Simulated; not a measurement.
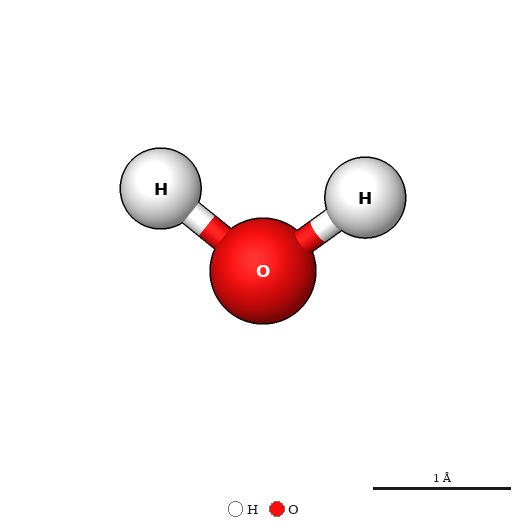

Source: calculation with the program.

Rendered structure (ball-and-stick style). Every bond is drawn as one stick, whatever its order.

### Give the formula.

H2O, 3 atoms: 2 hydrogen and 1 oxygen.

### Give the symmetry (Schoenflies symbol).

C2v.

### How many bonds of each kind are drawn?

2 O–H. Sticks follow a distance rule.

Timing: the PBE0-D4/def2-TZVP relaxation behind this (3 atoms in its input) needed 0.5 s on 4 threads (processor not recorded). The program was a development build.
